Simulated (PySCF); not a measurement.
**ClH, SMILES `Cl`: what the electrons do**

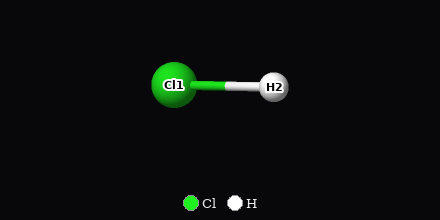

The molecule, with its atoms numbered as below. No frequency check shows the geometry to be a minimum.

Coordinates in Å:

```
Cl1      0.0709    0.0000    0.0000
H2      -1.2061    0.0000    0.0000
```

Part 1: Bonding charge

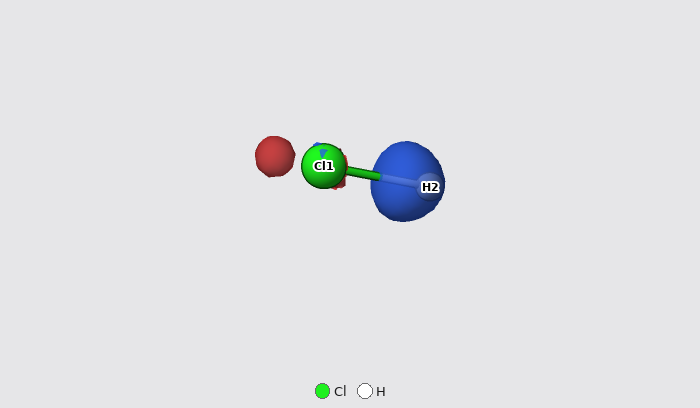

Deformation density (molecule less spherical, spin-averaged free atoms at the same positions), surfaces at ±0.15 e/Å³; blue: gain, red: loss.

Method: PBE/def2-TZVP; geometry: GFN2-xTB; program: PySCF.

Q: Describe the bonding that the map shows.

A: Cl1–H2: +0.47 e/Å³ at the bond critical point (bond length 1.28 Å, Mayer order 1.0). In all, 0.4 electrons gather in the regions of gain relative to the promolecule.

Q: Where do the Hirshfeld charges lie?

A: The highest Hirshfeld charge is on H2 (+0.12 e), the lowest on Cl1 (−0.12 e).

```tsv
atom	charge (e)
Cl1	−0.12
H2	+0.12
```

Part 2: Bond critical points

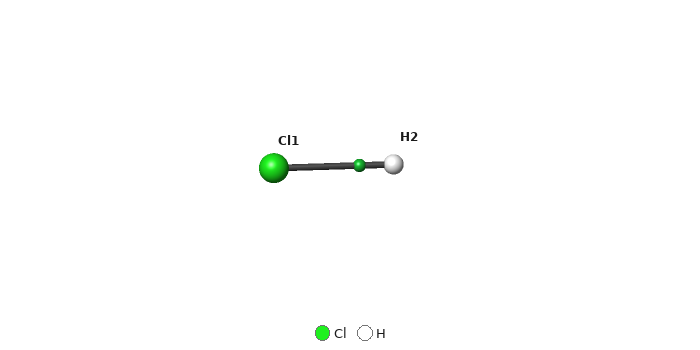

Molecular graph of the electron density (QTAIM): bond paths, bond critical points (green), ring points (magenta, if any); weak paths are dashed.

Q: How many critical points of each kind are there, and does the count close?

A: 2 nuclei, 1 bond, 0 ring and 0 cage critical points: 2 − 1 + 0 − 0 = 1, as the Poincaré–Hopf relation requires.

Q: Tabulate density, Laplacian, ellipticity and energy density at the bond critical points (atomic units).

A:
```tsv
bond	length (Å)	ρ (a.u.)	∇²ρ (a.u.)	ε	H (a.u.)
Cl1–H2	1.277	0.247	−0.68	0.00	−0.225
```

Q: What kind of interaction is Cl1–H2?

A: Shared-shell (covalent): ρ = 0.247, ∇²ρ = −0.68, H = −0.225 a.u.

Part 3: Electrostatic potential

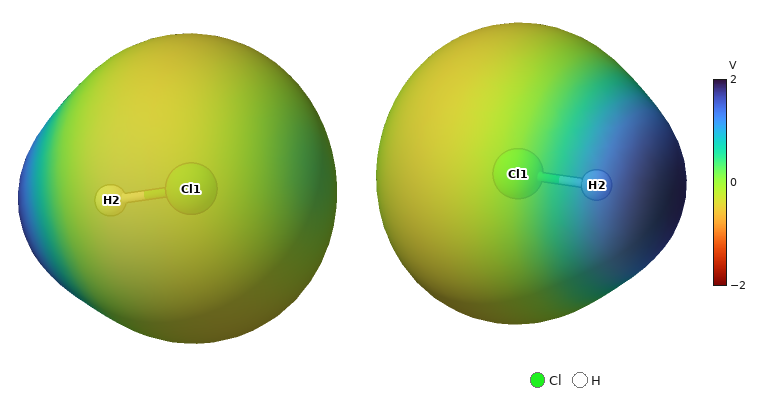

Electrostatic potential on the surface of electron density 0.001 a.u. (back view left, front view right).

Q: Where are the extremes of the potential on the surface?

A: Highest: 1.91 V, 1.3 Å from H2. Further maxima include 0.32 V, 1.9 Å from Cl1. Lowest: −0.45 V, 2.1 Å from Cl1, and at like points elsewhere. The surface is sampled at points, so like sites can differ by a few per cent and only the strongest of them is named.

Q: Does Cl1 carry a σ-hole?

A: Yes: a local maximum of +0.32 V lies on the extension of the H2–Cl1 bond.

Q: What volume does the surface enclose, and what is the dipole moment?

A: About 40 Å³; the dipole moment is 1.2 D.

Part 4: In an electric field

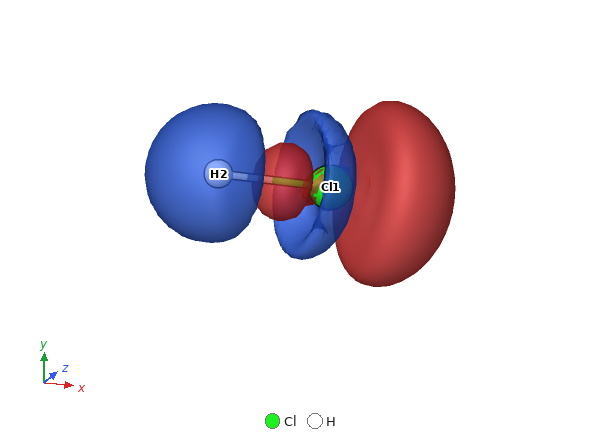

Change of the electron density in a uniform field of 0.21 V/Å, surfaces at ±0.002 e/Å³ (red: gain, blue: loss).

Level of theory: PBE/def2-TZVP (PySCF), at a geometry from GFN2-xTB. A basis without diffuse functions makes polarisabilities too small.

The field was applied in both directions; the picture shows the one opposite to the script's first.

Q: Along which Cartesian direction does the field point?

A: Along −x: electrons gather on the +x side, against the field.

Q: How large is the response?

A: The induced dipole is 0.15 D (along the field); α along this axis, from the fields in both directions, is 15 bohr³ (2.2 Å³).

The PySCF runs shown took 1.1 s and 1.7 s on 1 thread of AMD EPYC 9R45 96-Core Processor (Zen 5) (shared host).
